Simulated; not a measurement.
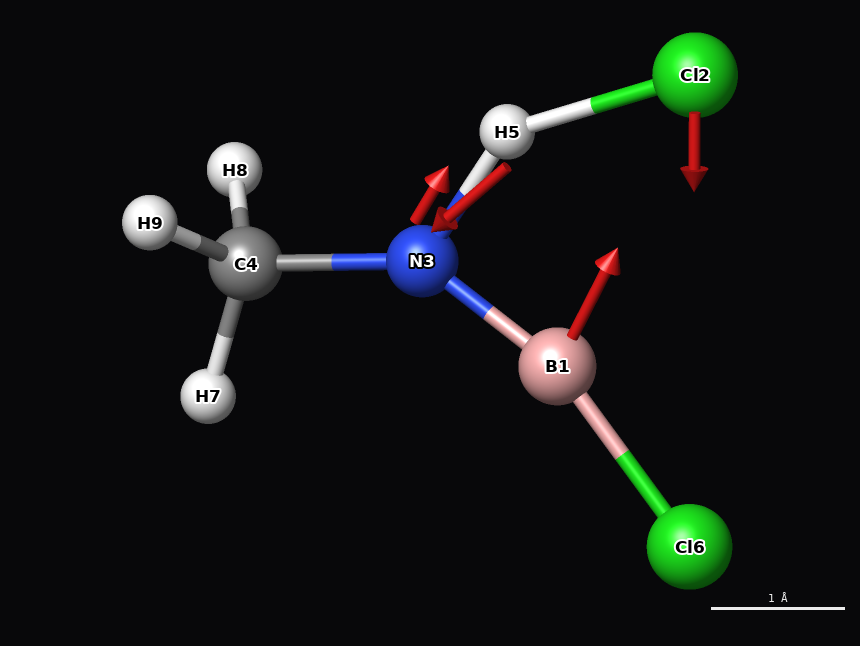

Arrows show the forces on the atoms, 1 Å of arrow for 1 eV/Å; forces under a tenth of the largest aren't drawn. Level of theory: PBE0-D4/def2-SVP.

> Along which bond is the force strongest?

N3–H5, now 1.259 Å: the forces pull its atoms together, so a first step downhill shortens it.

List the force components in the frame of the picture (x right, y up, z towards the viewer), in eV/Å.

| atom | Fx | Fy | Fz |
| --- | --- | --- | --- |
| B1 | 0.35 | 0.68 | 0.29 |
| Cl2 | −0.01 | −0.60 | −0.14 |
| N3 | 0.25 | 0.42 | 0.20 |
| C4 | 0.01 | −0.02 | 0.00 |
| H5 | −0.58 | −0.50 | −0.34 |
| Cl6 | −0.01 | 0.01 | 0.00 |
| H7 | 0.00 | 0.01 | 0.00 |
| H8 | −0.01 | 0.00 | 0.00 |
| H9 | 0.00 | 0.00 | −0.01 |

The PBE0-D4/def2-SVP run behind this (9 atoms in its input) took 3.3 min on 4 threads of Intel Xeon at 2.5 GHz. The host was shared with other jobs. The program was a development build.
